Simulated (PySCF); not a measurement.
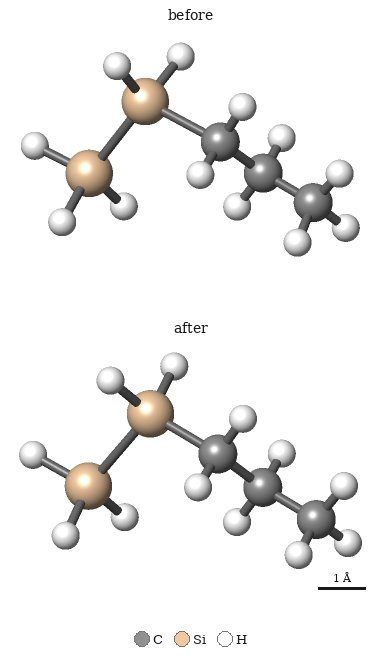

The structure of C$_{3}$H$_{12}$Si$_{2}$ before (top) and after (bottom) a relaxation, at one scale.

Style: ball-and-stick. Shown at a tilt.

The start comes from GFN2-xTB. Its atoms were then displaced at random by about 0.03 Å.

Computed with PySCF 2.14.0, density-fitted response routines, PBE0-D3(BJ)/def2-SVP geometry optimisation, gas phase. 

**Summarise the run.**

An H atom moves most after the best rigid fit: 0.16 Å. Largest moves by element: H 0.16 Å, Si 0.13 Å, C 0.12 Å. Among the contacts that change: C–Si 2.043 → 1.891 Å, C–C 1.427 → 1.521 Å, Si–Si 2.255 → 2.348 Å, C–H 1.165 → 1.102 Å. Among the angles between lasting bonds that change: C–Si–H 97.5° → 110.3°, Si–Si–H 120.5° → 108.6°, C–Si–H 102.7° → 110.3°. Over 6 geometry steps the energy falls by 0.906 eV. Cost: 41 s on 1 thread of Arm Neoverse V2, with other jobs on the host.
